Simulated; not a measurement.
A series of calculations on CH5OS

**1. Relaxation**

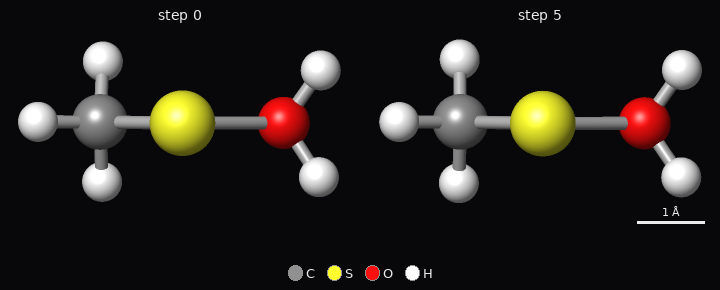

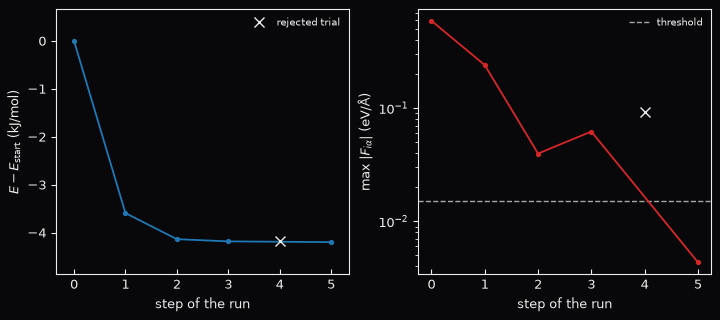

First and last geometry of a relaxation of CH$_{5}$OS (charge +1), with the history of the run. A ball-and-stick model, seen face on.

The run was meant to prepare an end point of a later path (torsion) calculation, from a guessed geometry; whether the relaxed structure still is that end point isn't judged here.

All numbers below come from RKS PBE-D4/def2-SVP.

Input
```yaml
crystal:
  periodic: [false, false, false]
  atoms:
    - { symbol: C, position_ang: [-0.75781, 0.87726, -0.40781] }
    - { symbol: S, position_ang: [-0.06422, 0.20337, 1.0743] }
    - { symbol: O, position_ang: [0.9806, -1.15464, 0.28124] }
    - { symbol: H, position_ang: [-1.38955, 0.15857, -0.92254] }
    - { symbol: H, position_ang: [0.00477, 1.30164, -1.05511] }
    - { symbol: H, position_ang: [-1.38726, 1.68882, -0.03261] }
    - { symbol: H, position_ang: [0.68424, -2.04191, 0.56991] }
    - { symbol: H, position_ang: [1.92923, -1.03311, 0.49262] }
total_charge: 1
basis:
  gaussian: { orbitals: def2-SVP }
hamiltonian:
  xc: pbe
  dispersion: d4
relax:
  f_tol: 0.015
  max_steps: 40
output:
  orbitals: {}
```

Launched with:
```bash
dft run input.yaml --threads 1 --pin off --max-ram 2048MiB --backend cpu --events-out ev --progress --plain --runs-dir out
```

Did the run converge, and what did it change?

Answer. It converged. The largest move after the best rigid fit is that of H4, 0.061 Å. By element the largest moves are H 0.061 Å, C 0.026 Å, O 0.023 Å, S 0.021 Å. Near-neighbour distances that change, for instance: C1–H6 1.093 → 1.122 Å, C1–H4 1.087 → 1.107 Å, S2–O3 1.888 → 1.872 Å, O3–H7 0.979 → 0.990 Å. Bond angles that change, for instance: S2–C1–H6 102.8° → 99.2°. The energy falls by 4.20 kJ/mol in 4 accepted moves (5 points after the start). The largest force component goes from 0.59 to 0.0044 eV/Å. The line search rejected the trial step at point 4 of the run, counted from 0. The run took roughly 19 core-seconds on a shared host.

```tsv
step	E − E(0), kJ/mol	largest force component, eV/Å	note
0	0.00	0.5916	
1	-3.59	0.2405	
2	-4.14	0.0397	
3	-4.18	0.0622	
4	-4.17	0.0929	rejected
5	-4.20	0.0044
```

**2. Relaxation**

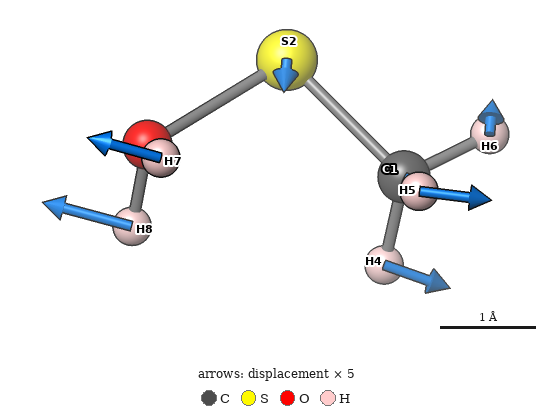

A relaxation of CH₅OS (charge +1). The starting structure is drawn; blue arrows show the displacements, 5 times their true length. The two geometries are superimposed by the best rigid fit.

The picture is a ball-and-stick view, seen at a tilt.

The run was meant to prepare an end point of a later path (torsion) calculation, from a guessed geometry; whether the relaxed structure still is that end point isn't judged here.

These are results of RKS PBE-D4/def2-SVP, not measurements. (no spin polarisation; force threshold 0.015 eV/Å; at most 40 steps)

Which element moves most?

Answer. Hydrogen: up to 0.20 Å, against 0.08 Å for sulfur.

Describe the change and its energy.

Answer. An H atom moves most after the best rigid fit: 0.20 Å. Largest moves by element: H 0.20 Å, S 0.08 Å, C 0.06 Å, O 0.01 Å. Some distances before and after: O–S 1.888 → 1.841 Å, C–H 1.093 → 1.121 Å, C–H 1.087 → 1.108 Å, C–S 1.770 → 1.780 Å. Among the angles between lasting bonds that change: S–O–H 111.1° → 117.3°, C–S–O 98.0° → 102.4°, S–C–H 102.8° → 99.1°. After 6 accepted moves (7 points after the start) the energy has fallen by 8.05 kJ/mol. Largest force component: 0.67 eV/Å at the start, 0.0083 eV/Å at the end. The line search rejected the trial step at point 4 of the run, counted from 0. The run took about 24 core-seconds on a shared host.

**3. Path**

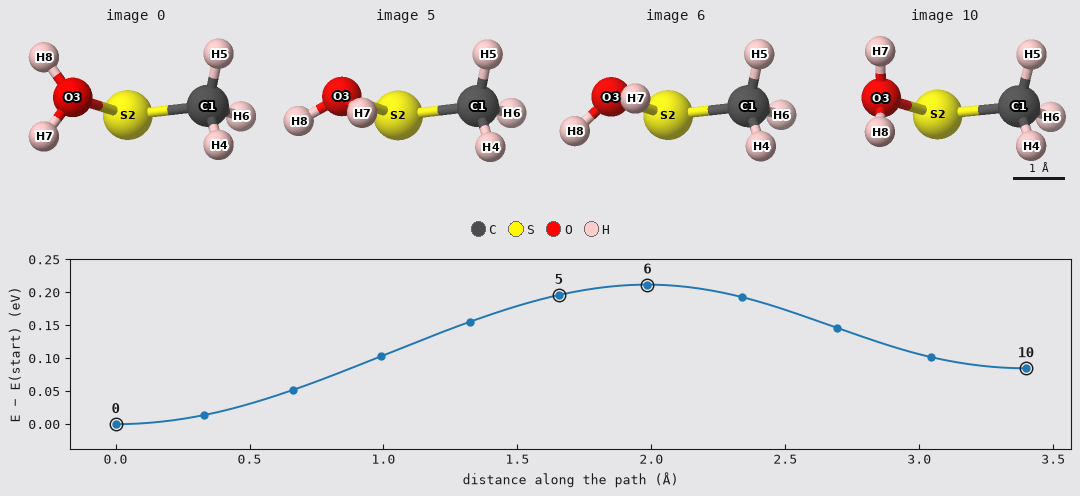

A search for the minimum-energy path of CH5OS (charge +1) by the nudged elastic band. Images are numbered from 0 (start) to 10 (end). Style: ball-and-stick. Shown from a free direction.

The calculation used an electronic-structure code, RKS PBE-D4/def2-SVP. Set-up: 9 movable images; climbing image; force threshold 0.05 eV/Å; iteration limit 60; starting path through a guess of the saddle point.

Describe the mechanism and the energy profile.

The motion is a rotation about the S2–O3 bond by about 180°. No bond forms or breaks between the ends. Among the angles between lasting bonds that change up to the highest image: S2–O3–H8 112.0° → 109.2°. The energy climbs by 0.212 eV to image 6 and then falls by 0.127 eV, so the end point sits at +0.085 eV. The band converged in 9 iterations. The largest component of the band force went from 55 to 0.014 eV/Å. The climbing image converged on the top of the path. Its vibrational analysis gives one imaginary mode (243i cm⁻¹), as a transition state must have.

The run took roughly 4 core-minutes on a shared host.
